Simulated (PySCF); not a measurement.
## Electronic structure of C8H13NO (SMILES C=C/C=C/CC(=O)N(C)C) in real space

The calculation's input:

```
{"job": {"kind": "nmr", "xc": "PBE0", "basis": "pcSseg-1"}, "charge": 0, "multiplicity": 1}
C     -3.986575     0.786845    -0.901975
C     -2.942546    -0.024386    -1.037913
C     -1.963540    -0.250934     0.000436
C     -0.912840    -1.060102    -0.138693
C      0.115491    -1.319785     0.913272
C      1.519015    -1.146651     0.336960
O      2.188555    -2.106511     0.006072
N      1.958761     0.124336     0.193231
C      1.217084     1.295575     0.595566
C      3.302889     0.351724    -0.288755
H     -4.699855     0.936236    -1.693664
H     -4.164573     1.329118     0.012531
H     -2.784623    -0.557902    -1.966404
H     -2.128076     0.273527     0.934717
H     -0.760208    -1.591683    -1.069028
H      0.048326    -2.366581     1.222652
H     -0.038186    -0.683105     1.784950
H      0.172878     1.214811     0.298604
H      1.272350     1.454728     1.677800
H      1.647074     2.164361     0.099788
H      3.904578     0.852944     0.473088
H      3.284221     0.965730    -1.191574
H      3.745047    -0.615311    -0.519888
```

Launched as:

```sh
OMP_NUM_THREADS=1 python probes_run.py task.json out
```

Geometry: GFN2-xTB.

Level of theory: PBE0/pcSseg-1, SCF density, gas phase, non-relativistic in PySCF 2.14.0.

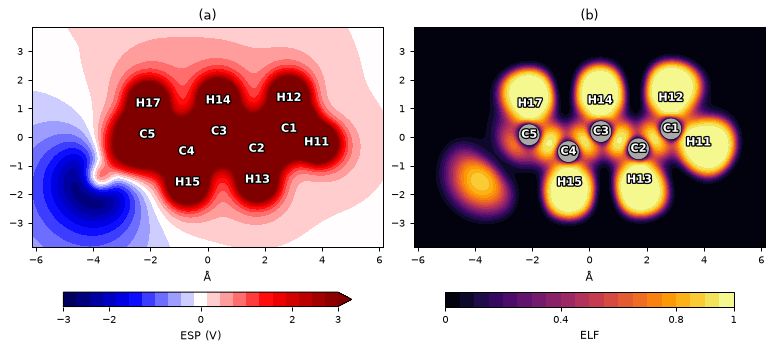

Figure 1. (a) molecular electrostatic potential; (b) ELF on the plane of atoms H11, C1 and H12. Grey discs cover the atomic cores in the ELF map.

### Describe what can be read from this map.

The section cuts through C and H sites.
C–C (1.33 Å): the ELF peaks at about 0.95 between the atoms (a short, multiple covalent bond).
C–H (1.08 Å): the ELF climbs to about 1 towards the hydrogen, as it does in any bond to H: an ordinary covalent bond to hydrogen.
C–C (1.44 Å): the ELF peaks at about 0.95 between the atoms, as expected for a covalent bond.
C–C (1.49 Å): the ELF peaks at about 0.95 between the atoms: localised, covalent bonding.
The ELF also peaks beside O7, away from the bonds: lone-pair regions.
In this plane, outside the dense part of the molecule, the potential is most negative (−2.6 V) near O7, which lies off the plane.

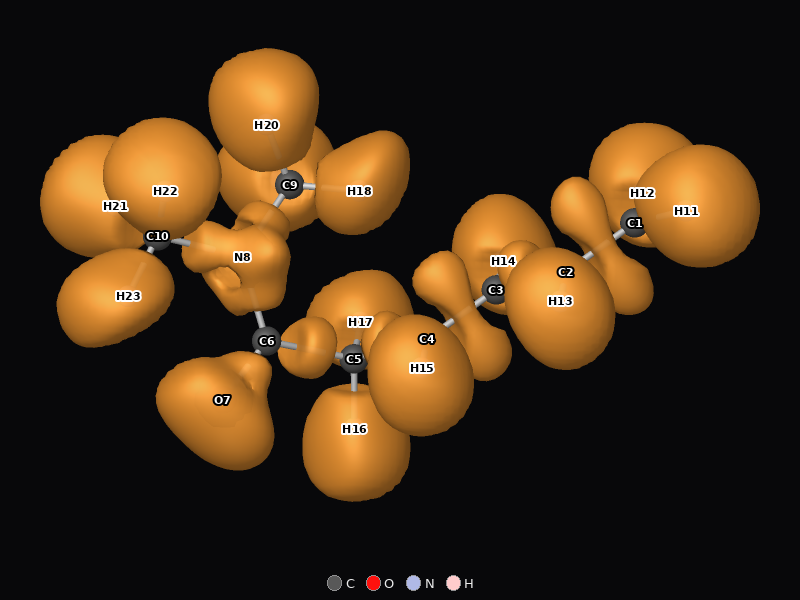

Figure 2. Isosurface of the electron localisation function at 0.75 (orange), seen across its widest extent. Core shells and regions of very low density are left out.

### What do the ELF domains correspond to?

At this value the surface marks out five regions between bonded C–C atoms (shared pairs), 13 regions around hydrogen nuclei, one region on N in which the atom's valence shell and bonds are merged and one region on O in which the atom's valence shell and bonds are merged. Along the contacts the grid gives the following. C–O (1.22 Å): the ELF peaks at about 0.85 between the atoms (a short, multiple covalent bond).

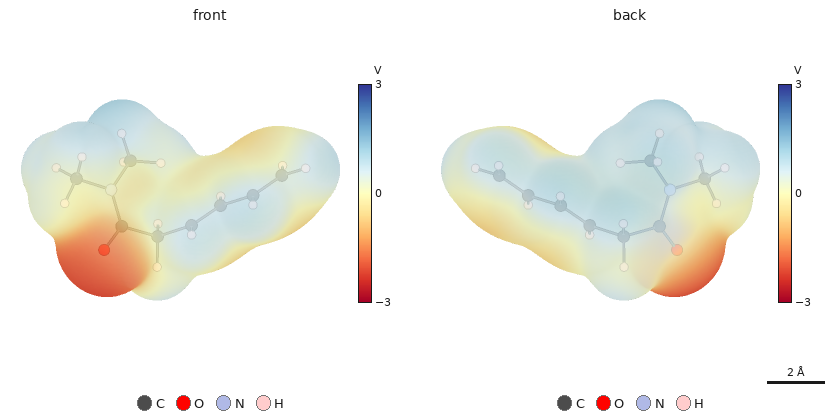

Figure 3. The molecular electrostatic potential painted on the density surface at 0.002 e/bohr³, seen from the front and from behind; red is negative and blue positive.

### Which sites attract a positive test charge, and which a negative one?

A positive charge is drawn to the negative regions and a negative charge to the positive ones. The most negative region (about −2.1 V, or −48 kcal/mol for a unit charge) lies over O7, the most positive (about +1.1 V, or +25 kcal/mol for a unit charge) over H14, H17 and H20. O7 is a likely acceptor of a hydrogen bond.

### What dipole moment does the calculation give?

Its dipole moment is 3.71 D.

Timing: the PBE0/pcSseg-1 NMR shielding run behind this (23 atoms in its input) took 98 s of wall time on one thread of Arm Neoverse N1, with a peak memory of 1.2 GiB. The host was shared with other jobs.
